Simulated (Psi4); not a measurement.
# M06-L/cc-pVDZ run of C2H6S2 (dimethyl disulfide)

What is the vertical singlet–triplet gap of C2H6S2 (dimethyl disulfide) at M06-L/cc-pVDZ? 

The calculation is run with Psi4 1.11.

2 further runs of the same task are left out: 2 set aside as unsound or not needed.

## Step 1: The system as given

The species is C2H6S2 (10 atoms), meant as a singlet with charge 0. SMILES: `CSSC`. Geometry: relaxed at PBE0-D4/def2-TZVP. This is one conformer, not always the lowest.

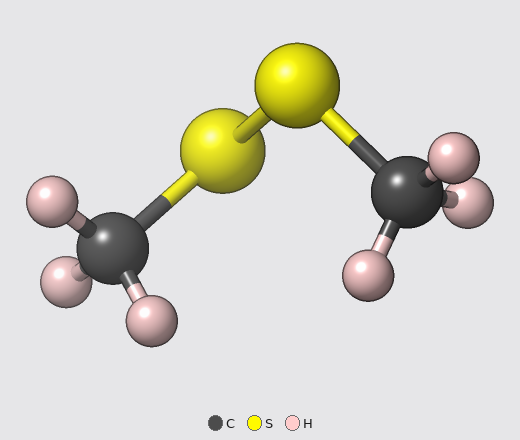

Viewed from a chosen angle; carbon dark grey, sulfur yellow, hydrogen pink.

## Step 2: Energy and gradient at M06-L/cc-pVDZ

job.json reads:

```json
{
 "schema_name": "qcschema_input",
 "schema_version": 1,
 "molecule": {
  "schema_name": "qcschema_molecule",
  "schema_version": 2,
  "symbols": ["C", "S", "S", "C", "H", "H", "H", "H", "H", "H"],
  "geometry": [-1.98666907, 2.83799069, -0.59942113, 1.39915322, 2.56379143, -0.29082885, 1.82887694, -0.22620022, 2.29960772, 1.72947735, -3.07004906, 0.41933023, -2.80699919, 1.12476499, -1.39537377, -2.84611652, 3.26261215, 1.22208588, -2.32190649, 4.40778619, -1.89785195, 2.07076189, -4.63474229, 1.72229639, -0.11602918, -3.3223275, -0.45958139, 3.20610934, -3.04038036, -1.01440498],
  "molecular_charge": 0,
  "molecular_multiplicity": 1,
  "fix_symmetry": "c1"
 },
 "driver": "gradient",
 "model": {
  "method": "m06-l",
  "basis": "cc-pVDZ"
 },
 "keywords": {
  "puream": true,
  "e_convergence": 1e-09,
  "d_convergence": 1e-08,
  "scf_type": "pk",
  "dft_radial_points": 99,
  "dft_spherical_points": 590,
  "scf_properties": ["WIBERG_LOWDIN_INDICES", "QUADRUPOLE", "LOWDIN_CHARGES"]
 }
}
```

On the command line:

```sh
psi4 --qcschema job.json -n 1 --memory 1600MB
```

stdout:

```text
[...]
  Running in c1 symmetry.
[...]
  Nuclear repulsion =  223.208565161918358
[...]
  Multiplicity = 1
[...]
  Nalpha       = 25
  Nbeta        = 25
[...]
    Number of basis functions: 94
[...]
   @RKS iter   1:  -875.87284903798798   -1.10728e-01   8.21050e-03 ADIIS/DIIS
[...]
   @RKS iter  12:  -876.19892319561791   -2.50111e-12   5.60256e-09 DIIS
[...]
    Orbital Energies [Eh]
    ---------------------
    Doubly Occupied:
       1A    -88.554883     2A    -88.554879     3A    -10.085122
       4A    -10.085120     5A     -7.907144     6A     -7.907126
       7A     -5.819842     8A     -5.819576     9A     -5.814476
      10A     -5.814417    11A     -5.806078    12A     -5.806075
      13A     -0.790015    14A     -0.721296    15A     -0.639819
      16A     -0.549134    17A     -0.418830    18A     -0.401734
      19A     -0.401039    20A     -0.386595    21A     -0.369471
      22A     -0.332440    23A     -0.294184    24A     -0.215140
      25A     -0.209114
[...]
  @RKS Final Energy:  -876.19892319561791
   => Energetics <=
    Nuclear Repulsion Energy =            223.2085651619183579
    One-Electron Energy =               -1650.4611134456354193
    Two-Electron Energy =                 615.5857724333316128
    DFT Exchange-Correlation Energy =     -64.5321473452325449
    Empirical Dispersion Energy =           0.0000000000000000
    VV10 Nonlocal Energy =                  0.0000000000000000
    Total Energy =                       -876.1989231956179083
[...]
 Multipole Moments:
 ------------------------------------------------------------------------------------
     Multipole            Electronic (a.u.)      Nuclear  (a.u.)        Total (a.u.)
 ------------------------------------------------------------------------------------
 L = 1.  Multiply by 2.5417464519 to convert [e a0] to [Debye]
 Dipole X            :          3.8658180           -4.4607244           -0.5949064
 Dipole Y            :          2.8502828           -3.2889335           -0.4386507
 Dipole Z            :          2.4277715           -2.8013943           -0.3736229
 Magnitude           :                                                    0.8282041
 L = 2.  Multiply by 1.3450342976 to convert [e a0^2] to [Debye ang]
 Quadrupole XX       :       -146.9197153          118.0868329          -28.8328824
 Quadrupole XY       :         86.3106330          -88.2303169           -1.9196839
[...]
  -Total Gradient:
     Atom            X                  Y                   Z
    ------   -----------------  -----------------  -----------------
       1       -0.000207984937    -0.000147345673    -0.000072570914
       2       -0.005039977057    -0.009187319004     0.008526422864
       3       -0.001633160499     0.004242349541    -0.012743086106
       4       -0.000125494872    -0.000102401228    -0.000118481347
       5        0.002764601577     0.004030626033     0.001973724492
       6        0.002937744003    -0.001132960673    -0.004062954221
       7        0.000998691803    -0.002948758530     0.002428850853
       8       -0.000647896153     0.003221190706    -0.002209248237
       9        0.004401550963     0.001267890354     0.002542923526
      10       -0.003395959185     0.000795005837     0.003767065476
[...]
```

Run time: 1.8 min. Hardware: 1 thread of Intel Xeon at 2.70GHz, shared host; peak memory 1 GiB.

## Step 3: The triplet: a single-point energy at UM06-L/cc-pVDZ

calc.dat reads:

```
memory 1600 MB

molecule {
  0 3
  C     -1.98666907     2.83799069    -0.59942113
  S      1.39915322     2.56379143    -0.29082885
  S      1.82887694    -0.22620022     2.29960772
  C      1.72947735    -3.07004906     0.41933023
  H     -2.80699919     1.12476499    -1.39537377
  H     -2.84611652     3.26261215     1.22208588
  H     -2.32190649     4.40778619    -1.89785195
  H      2.07076189    -4.63474229     1.72229639
  H     -0.11602918    -3.32232750    -0.45958139
  H      3.20610934    -3.04038036    -1.01440498
  units au
  symmetry c1
}

set {
  basis                cc-pVDZ
  reference            uks
  puream               true
  e_convergence        1e-09
  d_convergence        1e-08
  scf_type             pk
  dft_radial_points    99
  dft_spherical_points 590
  maxiter              100
}

energy_value, wavefunction = energy('m06-l', return_wfn=True)
oeprop(wavefunction, 'WIBERG_LOWDIN_INDICES', 'MULLIKEN_CHARGES', 'LOWDIN_CHARGES', title='M06-L')
print_variables()
```

On the command line:

```sh
psi4 -i calc.dat -o calc.out -n 1
```

calc.out:

```text
[...]
  Running in c1 symmetry.
[...]
  Nuclear repulsion =  223.208565161918358
[...]
  Multiplicity = 3
[...]
  Nalpha       = 26
  Nbeta        = 24
[...]
    Number of basis functions: 94
[...]
   @UKS iter   1:  -875.70587115217006    5.62501e-02   8.19573e-03 DIIS/ADIIS
[...]
   @UKS iter  18:  -876.03469449364013   -2.16005e-12   2.82231e-09 DIIS
[...]
   @S^2 Observed:                2.006491100E+00
[...]
    Orbital Energies [Eh]
    ---------------------
    Alpha Occupied:
       1A    -88.543566     2A    -88.543560     3A    -10.092690
       4A    -10.092689     5A     -7.897423     6A     -7.897396
       7A     -5.807410     8A     -5.807224     9A     -5.806919
      10A     -5.806854    11A     -5.801867    12A     -5.801757
      13A     -0.802421    14A     -0.729658    15A     -0.646546
      16A     -0.564609    17A     -0.424694    18A     -0.411382
      19A     -0.411096    20A     -0.389803    21A     -0.374510
      22A     -0.345898    23A     -0.301921    24A     -0.235621
      25A     -0.232213    26A     -0.046199
    Alpha Virtual:
[...]
  @UKS Final Energy:  -876.03469449364013
   => Energetics <=
    Nuclear Repulsion Energy =            223.2085651619183579
    One-Electron Energy =               -1650.4751429288721738
    Two-Electron Energy =                 615.7748371604668591
    DFT Exchange-Correlation Energy =     -64.5429538871532316
    Empirical Dispersion Energy =           0.0000000000000000
    VV10 Nonlocal Energy =                  0.0000000000000000
    Total Energy =                       -876.0346944936401314
[...]
 Multipole Moments:
 ------------------------------------------------------------------------------------
     Multipole            Electronic (a.u.)      Nuclear  (a.u.)        Total (a.u.)
 ------------------------------------------------------------------------------------
 L = 1.  Multiply by 2.5417464519 to convert [e a0] to [Debye]
 Dipole X            :          3.7511381           -4.4607244           -0.7095863
 Dipole Y            :          2.7656404           -3.2889335           -0.5232931
 Dipole Z            :          2.3557956           -2.8013943           -0.4455987
 Magnitude           :                                                    0.9878798
[...]
  Mulliken Charges: (a.u.)
   Center  Symbol    Alpha    Beta     Spin     Total
       1     C     3.07353  3.08264 -0.00911 -0.15618
       2     S     8.54147  7.57585  0.96563 -0.11732
       3     S     8.54145  7.57580  0.96565 -0.11725
       4     C     3.07354  3.08265 -0.00911 -0.15619
       5     H     0.46575  0.45636  0.00939  0.07789
       6     H     0.46636  0.43822  0.02813  0.09542
       7     H     0.45289  0.44695  0.00594  0.10016
       8     H     0.45290  0.44696  0.00594  0.10015
       9     H     0.46576  0.45635  0.00940  0.07789
      10     H     0.46635  0.43821  0.02815  0.09544
[...]
```

Wall time 2.3 min (1 thread of Intel Xeon at 2.70GHz, shared host); peak memory 1 GiB.

## Step 4: Summary of results

Level: M06-L/cc-pVDZ.

| quantity | value |
| --- | --- |
| singlet: total energy | -876.19892 Eh |
| singlet: dipole moment | 2.11 D |
| singlet: HOMO energy | -5.69 eV |
| singlet: LUMO energy | -0.76 eV |
| singlet: HOMO–LUMO gap | 4.93 eV |
| singlet: largest force on an atom | 0.696 eV/Å |
| triplet: total energy | -876.03469 Eh |
| triplet: dipole moment | 2.51 D |
| triplet: HOMO energy (highest over α and β) | -1.26 eV |
| triplet: ⟨S²⟩ | 2.006 |
| vertical energy of the triplet above the singlet | 4.469 eV |

In words: At this shape the triplet lies 4.47 eV (103 kcal/mol) above the singlet. The largest force (singlet) is 0.70 eV/Å: the shape isn't a stationary point for this species at this level.
